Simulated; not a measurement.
## GaN$_{2}$: geometry relaxation

- system: GaN$_{2}$ (slab, 3 atoms in the cell)
- method: DFT PBE+D3(BJ), scalar-relativistic, plane waves, PAW, PAW set soft_1

The input holds or restrains some coordinates.

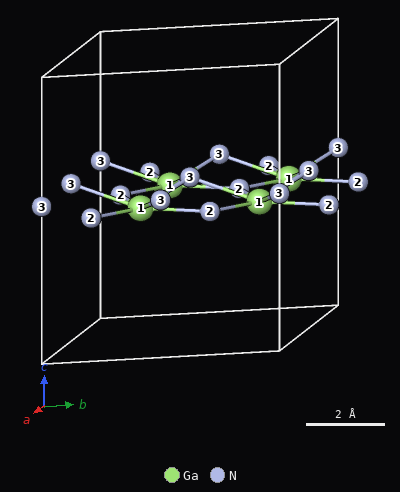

Fig. 1: The starting structure (ball-and-stick view of the 2 × 2 repeat of the cell, with the vacuum cut short, seen slightly off an axis; bonded neighbours outside the cell are drawn too; atoms are numbered from 1 in the order of the input).

### Input file
```yaml
crystal:
  lattice:
    - [3.2065727982, 0.0, 0.0]
    - [-1.6032863991, 2.7769735023, 0.0]
    - [0.0, 0.0, 15.5]
  atoms:
    - { symbol: Ga, position: [0.3333333333, 0.6666666667, 0.2580645161] }
    - { symbol: "N", position: [0.6666666667, 0.3333333333, 0.2580645161] }
    - { symbol: "N", position: [1.0, 1.0, 0.2941935484], spin: 3.0 }
basis:
  ecutwfc: 420
kpoints:
  mp_grid: { grid: [9, 9, 1] }
hamiltonian:
  xc: pbe
  pseudopotentials: { kind: paw, paw: { folder: soft_1 } }
  dispersion: d3bj
scf:
  occupations: { method: gaussian, width: 0.05 }
output:
  forces: true
  eigenvalues: true
  populations: true
magnetization:
  spin_polarized: true
relax:
  adjacent_minimum: "off"
  f_tol: 0.025
  max_steps: 30
  constraints: [{ sites: [] }, { sites: [2], fix: xy }]
efield:
  axis: 3
  dipole_correction: true
  ramp_width: 0.04
```

Launch command:
```bash
dft run input.yaml --threads 1 --pin off --max-ram 3072MiB --backend cpu --events-out ev --progress --plain --runs-dir out
```

### What the program printed
```
Error: invalid value for `relax.constraints`: `sites: []` names no atom of the resolved cell
```

### Outcome

```csv
quantity,value
outcome,refused by the program
hardware,"1 thread of Arm Neoverse V2, 24 GiB of memory available, shared host"
```

The program refused the input: “invalid value for `relax.constraints`: `sites: []` names no atom of the resolved cell”

Run time: the PBE+D3(BJ) relaxation behind this (3 atoms in its input) lasted 0.05 s of wall time on one thread of Arm Neoverse V2. The machine was shared, so the time is rough. The program was a development build.
